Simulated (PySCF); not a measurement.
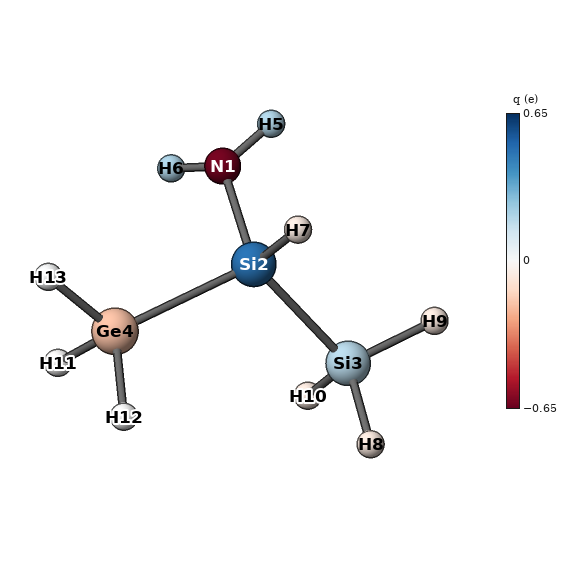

Atoms are coloured by their Mulliken charges. The geometry was computed by an optimisation with GFN2-xTB. No frequency run is at hand to confirm it as a minimum. Level of theory: PBE0/pcSseg-1, gas phase (PySCF 2.14.0).

Give the Mulliken charges atom by atom.

| atom | value (e) |
| --- | --- |
| N1 | −0.62 |
| Si2 | 0.48 |
| Si3 | 0.18 |
| Ge4 | −0.19 |
| H5 | 0.20 |
| H6 | 0.20 |
| H7 | −0.06 |
| H8 | −0.06 |
| H9 | −0.06 |
| H10 | −0.06 |
| H11 | 0.00 |
| H12 | 0.00 |
| H13 | 0.01 |

Mulliken values depend strongly on the basis set and can even reverse the polarity of a bond. The geometry is semi-empirical. Around Ge, Si such bond lengths and angles can be off by a tenth of an ångström or more and by several degrees, and values that hang on the shape move with them.

The PBE0/pcSseg-1 NMR shielding run behind this (13 atoms in its input) needed 23 s (wall time) on one thread of Intel Xeon Platinum 8488C, with a peak memory of 0.73 GiB. The host was shared with other jobs, which can slow a run.
